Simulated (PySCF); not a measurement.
**C4H13NOSi (SMILES CC(C)(CN)[SiH2]O): density, localisation and related maps**

```xyz
20

C    -0.1751   -1.7833   -0.7291
C    -0.0899   -0.4313   -0.0168
C    -0.3477   -0.6383    1.4757
C    -1.1895    0.4728   -0.5919
N    -1.3360    1.7025    0.1685
Si    1.6602    0.2798   -0.3142
O     1.7382    1.7359    0.4150
H    -0.0284   -1.6691   -1.8015
H     0.5843   -2.4652   -0.3537
H    -1.1513   -2.2397   -0.5670
H     0.4086   -1.2878    1.9117
H    -0.3371    0.3161    1.9929
H    -1.3248   -1.0951    1.6282
H    -2.1512   -0.0527   -0.5328
H    -0.9761    0.6491   -1.6628
H    -0.4457    2.1843    0.2186
H    -2.0013    2.3168   -0.2881
H     1.9138    0.4526   -1.7501
H     2.6705   -0.6149    0.2569
H     2.5733    2.1782    0.5374
```

Geometry: GFN2-xTB.

These are results of PBE0/pcSseg-1, SCF density, gas phase, non-relativistic in PySCF, not measurements.

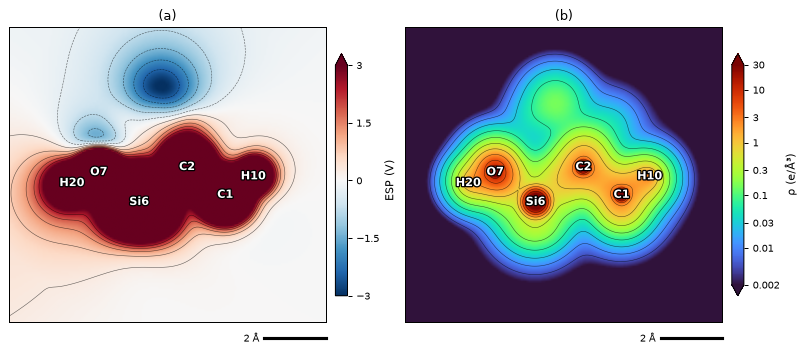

Figure 1. (a) molecular electrostatic potential; (b) electron density on the plane of atoms C2, Si6 and O7.

Q: Interpret the plot.

A: Atoms in the plane: C, Si, O and H. C–C (1.53 Å): the density is about 1.6 e/Å³ at the midpoint. Si–O (1.63 Å): ρ at the midpoint is about 1.2 e/Å³. C–Si (1.91 Å): ρ is about 0.94 e/Å³ halfway. O–H (0.95 Å): ρ is about 3.7 e/Å³ halfway. C–H (1.09 Å): ρ at the midpoint is about 2 e/Å³. In this plane, outside the dense part of the molecule, the potential is most negative (−3.0 V) near N5, which lies off the plane.

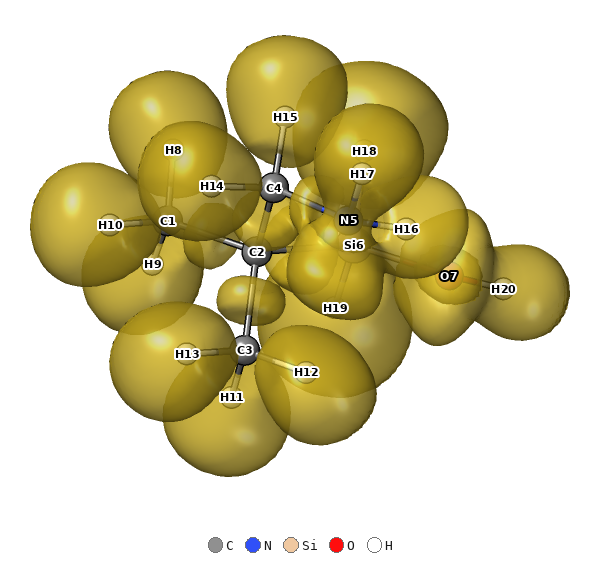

Figure 2. Isosurface of the electron localisation function at 0.75 (yellow), seen from one side. Only the valence region is drawn (cores and ρ < 0.01 e/Å³ removed).

Q: What do the ELF domains correspond to?

A: At this value the surface marks out three regions between bonded C–C atoms (shared pairs), one region between bonded C–Si atoms (shared pairs), ten regions around hydrogen nuclei, one joined region spread over several atoms (H, N), in which their bonds and any lone pairs are merged and one joined region spread over several atoms (H, O), in which their bonds and any lone pairs are merged. Profiles from the grid: C–N (1.45 Å): the ELF peaks at about 0.95 between the atoms; a shared electron pair. C–C (1.53 Å): the ELF peaks at about 0.95 between the atoms; localised, covalent bonding.

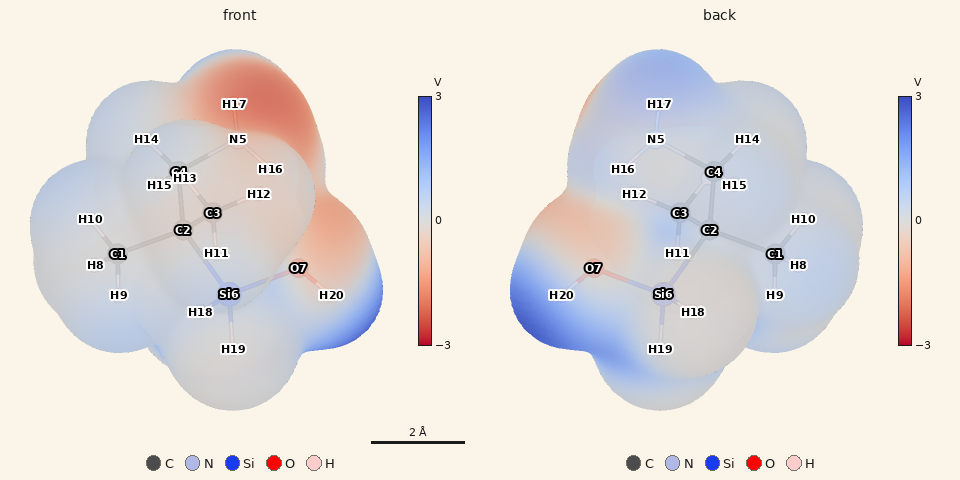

Figure 3. The electrostatic potential painted on the density surface at 0.002 e/bohr³, seen from the front and from behind; red is negative and blue positive.

Q: Where is the surface potential most negative and most positive?

A: The most negative region (about −2.0 V) lies over N5, the most positive (about +2.6 V) over H20. N5 is a likely acceptor of a hydrogen bond.

The PBE0/pcSseg-1 NMR shielding run behind this (20 atoms in its input) needed 73 s on one thread of Arm Neoverse N1, with a peak memory of 0.86 GiB. The host was shared with other jobs, which can slow a run.
